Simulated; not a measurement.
## Electronic structure of CH3AuF3P in real space

Input

```
crystal:
  periodic: [false, false, false]
  atoms:
    - {symbol: C, position_ang: [-0.220105, -1.822811, 1.357914]}
    - {symbol: Au, position_ang: [-0.075556, -0.160778, 0.167052]}
    - {symbol: F, position_ang: [-1.102759, 2.007612, -2.136038]}
    - {symbol: F, position_ang: [1.283821, 1.778637, -2.169265]}
    - {symbol: F, position_ang: [0.229123, 3.090787, -0.462136]}
    - {symbol: P, position_ang: [0.083762, 1.677502, -1.149202]}
    - {symbol: H, position_ang: [0.712563, -2.407753, 1.321133]}
    - {symbol: H, position_ang: [-1.047576, -2.468050, 1.022901]}
    - {symbol: H, position_ang: [-0.407312, -1.533991, 2.404292]}
basis:
  gaussian: {orbitals: def2-SVPD}
hamiltonian: {xc: pbe0}
output: {forces: true, orbitals: {seedname: orbitals}}
```

Run with:

```sh
dft run input.yaml --threads 2 --pin off --max-ram 5220MiB --events-out events.jsonl --progress --plain --runs-dir runs
```

Geometry: PBE0-D4/def2-SVP; core potentials replace the inner electrons of Au.

Method: isolated molecule in a Gaussian basis; Kohn-Sham density functional theory, functional PBE0.

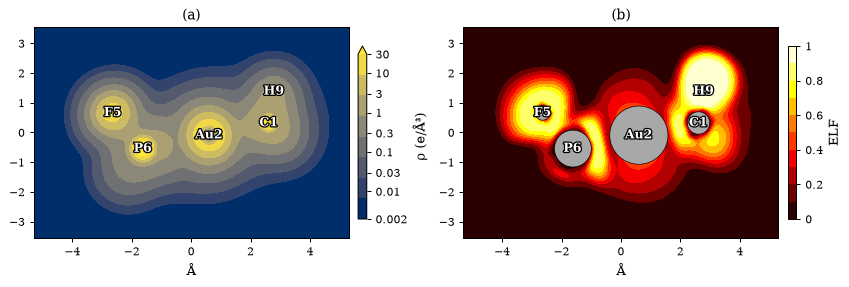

Figure 1. (a) electron density; (b) ELF on the plane of atoms Au2, P6 and F5. Grey discs cover the atomic cores in the ELF map.

> Interpret the plot.

- Atoms in the plane: C, Au, F, P and H.
- P–F (1.58 Å): ρ is about 1.3 e/Å³ halfway; the ELF peaks at about 0.85 in the valence shell of F, 0.7 Å from its nucleus, and is about 0.60 at the midpoint.
- C–Au (2.05 Å): ρ is about 0.99 e/Å³ halfway; the ELF peaks at about 0.85 in the valence shell of C, 0.7 Å from its nucleus, and is about 0.40 at the midpoint.
- P–Au (2.27 Å): ρ is about 0.76 e/Å³ halfway; the ELF peaks at about 0.85 in the valence shell of P, 0.8 Å from its nucleus, and is about 0.35 at the midpoint.
- C–H (1.10 Å): the density is about 1.9 e/Å³ at the midpoint; the ELF climbs to about 1 towards the hydrogen, as it does in any bond to H; an ordinary covalent bond to hydrogen.
- The ELF also peaks beside F5, away from the bonds: lone-pair regions.

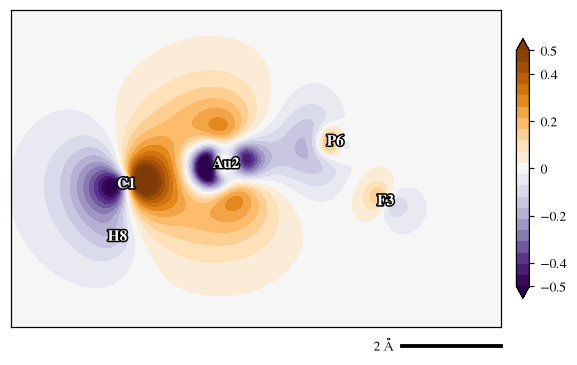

Figure 2. The HOMO on the plane of atoms Au2, P6 and F3 (values in Å⁻³ᐟ²; the overall sign is arbitrary).

> Where does this orbital lie, and at what energy?

By Hirshfeld shares it lies mainly on Au2 (about 55 %) and C1 (about 30 %). Its energy is −7.46 eV.

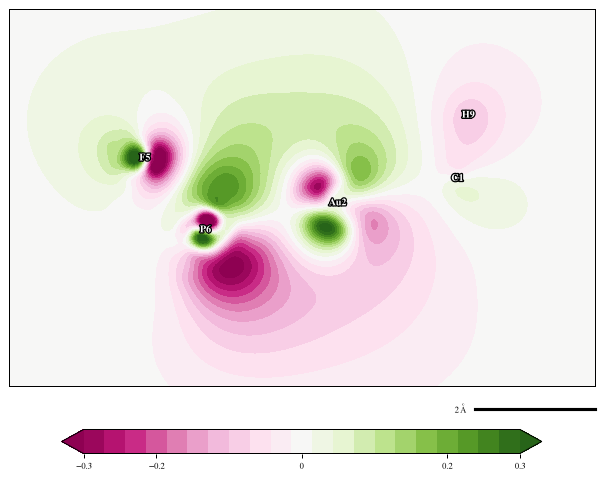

Figure 3. The LUMO on the plane of atoms Au2, P6 and F5 (values in Å⁻³ᐟ²; the overall sign is arbitrary).

> What is the character of this orbital?

It lies mainly on P6 (about 40 %) and Au2 (about 40 %). It is one of a degenerate set, so its orientation is arbitrary. Its energy is −1.47 eV.

Run time: the run behind this (9 atoms in its input) needed 8.7 s of wall time on 2 threads of Intel Xeon Platinum 8259CL (Skylake/Cascade Lake). The host was shared, so the time is rough. The program was a development build.
